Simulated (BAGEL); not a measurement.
# AlNH2BrCl (SMILES [NH2][Al]([Cl])[Br]) at HF/6-31G(d) (density fitting with qzvpp-jkfit, spherical functions)

What is the vertical ionisation energy of AlNH2BrCl at HF/6-31G* (density fitting with qzvpp-jkfit, spherical functions)? 

Program for the calculation: BAGEL 1.2.2.

4 further runs of the same task are left out: 2 for a known fault of the program, 2 set aside as unsound or not needed. Runs told in other sessions of the task aren't counted.

## 1. Starting point

AlNH2BrCl: 6 atoms, total charge 0, spin state singlet. SMILES: `[NH2][Al]([Cl])[Br]`. Geometry: relaxed at PBE0-D4/def2-TZVP.

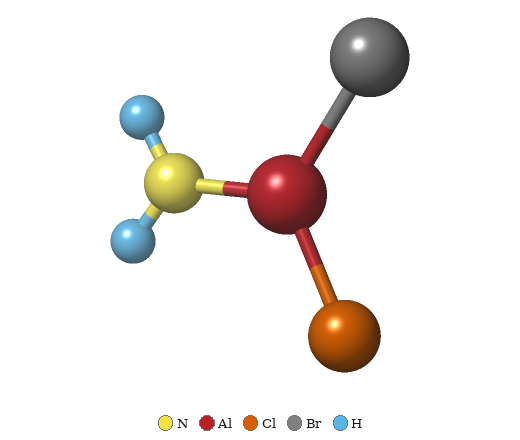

The structure, seen from a chosen angle (nitrogen yellow, aluminium red, chlorine orange, bromine grey, hydrogen blue).

## 2. The energy at HF/6-31G(d) (density fitting with qzvpp-jkfit, spherical functions)

File hf.json:

```json
{ "bagel": [

{
  "title": "molecule",
  "basis": "6-31gs.json",
  "df_basis": "qzvpp-jkfit",
  "angstrom": true,
  "geometry": [
    { "atom": "N", "xyz": [   -0.060200,    1.030300,   -0.052300 ] },
    { "atom": "Al", "xyz": [    0.078100,   -0.708400,    0.049200 ] },
    { "atom": "Cl", "xyz": [    1.403900,   -1.566700,    1.407100 ] },
    { "atom": "Br", "xyz": [   -1.169000,   -2.010900,   -1.279100 ] },
    { "atom": "H", "xyz": [    0.466800,    1.676700,    0.511400 ] },
    { "atom": "H", "xyz": [   -0.677500,    1.514900,   -0.682400 ] }
  ]
},
{
  "title": "hf"
},
{
  "title": "print",
  "file": "orbitals.molden",
  "orbitals": true
}

]}
```

The basis set 6-31G* is read from a file made from the Basis Set Exchange's data (not shown).

Run with:

```console
$ BAGEL_NUM_THREADS=1 BAGEL hf.json > hf.out
```

The program printed:

```text
* using 1 threads per process

  ===============================================================
  ===============================================================

  *** Geometry ***

  { "atom" : "N", "xyz" : [     -0.113762,      1.946985,     -0.098833 ] },
  { "atom" : "Al", "xyz" : [      0.147588,     -1.338682,      0.092975 ] },
  { "atom" : "Cl", "xyz" : [      2.652987,     -2.960634,      2.659034 ] },
  { "atom" : "Br", "xyz" : [     -2.209090,     -3.800050,     -2.417149 ] },
  { "atom" : "H", "xyz" : [      0.882124,      3.168504,      0.966406 ] },
  { "atom" : "H", "xyz" : [     -1.280289,      2.862746,     -1.289549 ] },

  Number of auxiliary basis functions:      635

  Since a DF basis is specified, we compute 2- and 3-index integrals:
    o Being stored without compression. Storage requirement is 0.038 GB

  Number of basis functions:       86
  Number of electrons      :       74

    * METHOD: MOLECULE                             0.40

  *** RHF ***

  === Nuclear Repulsion ===
   358.9739411467

      * DIIS with orbital gradients will be used.

  === RHF iteration (6-31gs.json) ===
      0      -3329.11565906          0.01654715           0.14
      1      -3329.23590425          0.00985183           0.13
      2      -3329.28739587          0.00096369           0.13
      3      -3329.28827962          0.00025022           0.13
      4      -3329.28833665          0.00006900           0.13
      5      -3329.28834086          0.00001902           0.13
      6      -3329.28834141          0.00000677           0.13
      7      -3329.28834149          0.00000195           0.13
      8      -3329.28834150          0.00000046           0.13
      9      -3329.28834150          0.00000021           0.13
     10      -3329.28834150          0.00000005           0.13
     11      -3329.28834150          0.00000001           0.13
     12      -3329.28834150          0.00000000           0.13
    * SCF iteration converged.

    * Permanent dipole moment:
           (    0.106319,    -1.076314,     0.084622) a.u.

    * METHOD: HF                                   2.00

    * METHOD: PRINT                                0.01

  ===============================================================
```

Wall time 2.5 s (1 thread of Arm Neoverse V2, shared host); peak memory 0.17 GiB.

## 3. The doublet cation at the same level

File input.json:

```json
{ "bagel" : [

{
  "title" : "molecule",
  "basis" : "6-31gs.json",
  "df_basis" : "qzvpp-jkfit",
  "angstrom" : true,
  "geometry" : [
    { "atom" : "N", "xyz" : [   -0.060200,    1.030300,   -0.052300 ] },
    { "atom" : "Al", "xyz" : [    0.078100,   -0.708400,    0.049200 ] },
    { "atom" : "Cl", "xyz" : [    1.403900,   -1.566700,    1.407100 ] },
    { "atom" : "Br", "xyz" : [   -1.169000,   -2.010900,   -1.279100 ] },
    { "atom" : "H", "xyz" : [    0.466800,    1.676700,    0.511400 ] },
    { "atom" : "H", "xyz" : [   -0.677500,    1.514900,   -0.682400 ] }
  ]
},
{ "title" : "uhf", "charge" : 1, "nopen" : 1 },
{ "title" : "print", "file" : "orbitals.molden", "orbitals" : true }

]}
```

The basis set 6-31G* is read from a file made from the Basis Set Exchange's data (not shown).

Run with:

```console
$ BAGEL_NUM_THREADS=1 BAGEL input.json > input.out
```

The program printed:

```text
* using 1 threads per process

  ===============================================================
  ===============================================================

  *** Geometry ***

  { "atom" : "N", "xyz" : [     -0.113762,      1.946985,     -0.098833 ] },
  { "atom" : "Al", "xyz" : [      0.147588,     -1.338682,      0.092975 ] },
  { "atom" : "Cl", "xyz" : [      2.652987,     -2.960634,      2.659034 ] },
  { "atom" : "Br", "xyz" : [     -2.209090,     -3.800050,     -2.417149 ] },
  { "atom" : "H", "xyz" : [      0.882124,      3.168504,      0.966406 ] },
  { "atom" : "H", "xyz" : [     -1.280289,      2.862746,     -1.289549 ] },

  Number of auxiliary basis functions:      635

  Since a DF basis is specified, we compute 2- and 3-index integrals:
    o Being stored without compression. Storage requirement is 0.038 GB

  Number of basis functions:       86
  Number of electrons      :       74

    * METHOD: MOLECULE                             0.40

  *** Open-shell HF ***

  === Nuclear Repulsion ===
   358.9739411467

      * DIIS with orbital gradients will be used.

  === UHF iteration (6-31gs.json) ===
      0      -3328.70362687          0.03394794           0.27
      1      -3328.83961958          0.02158898           0.26
      2      -3328.88224061          0.01345165           0.26
      3      -3328.90718321          0.00097268           0.26
      4      -3328.90824257          0.00041072           0.26
      5      -3328.90853281          0.00024381           0.26
      6      -3328.90869889          0.00014298           0.26
      7      -3328.90876954          0.00010228           0.26
      8      -3328.90881139          0.00006669           0.25
      9      -3328.90883253          0.00002822           0.26
     10      -3328.90883584          0.00001021           0.26
     11      -3328.90883659          0.00000355           0.26
     12      -3328.90883674          0.00000155           0.26
     13      -3328.90883679          0.00000077           0.26
     14      -3328.90883681          0.00000037           0.26
     15      -3328.90883681          0.00000019           0.26
     16      -3328.90883681          0.00000012           0.26
     17      -3328.90883681          0.00000008           0.26
     18      -3328.90883681          0.00000005           0.26
     19      -3328.90883681          0.00000004           0.26
     20      -3328.90883681          0.00000002           0.26
     21      -3328.90883681          0.00000001           0.25
     22      -3328.90883681          0.00000001           0.26
    * SCF iteration converged.

    * S^2 (UHF) is 0.7569

    * Permanent dipole moment:
           (    1.201983,    -0.325796,     1.242142) a.u.

    * METHOD: UHF                                  6.23

    * METHOD: PRINT                                0.01

  ===============================================================
```

It took 6.9 s on 1 thread of Arm Neoverse V2, shared host; peak memory 0.17 GiB.

## 4. Summary of results

At HF/6-31G* (density fitting with qzvpp-jkfit, spherical functions):

| quantity | value |
| --- | --- |
| singlet AlNH2BrCl: total energy | -3329.28834 Eh |
| singlet AlNH2BrCl: dipole moment | 2.76 D |
| singlet AlNH2BrCl: HOMO energy | -11.37 eV |
| singlet AlNH2BrCl: LUMO energy | 2.31 eV |
| singlet AlNH2BrCl: HOMO–LUMO gap | 13.68 eV |
| doublet cation: total energy | -3328.90884 Eh |
| doublet cation: ⟨S²⟩ | 0.757 |
| vertical ionisation energy (to the doublet cation) | 10.327 eV |

What this shows: Removing an electron at fixed nuclei costs 10.33 eV (996 kJ/mol). −ε(HOMO) before ionisation, 11.37 eV, is 1.04 eV above this ionisation energy.
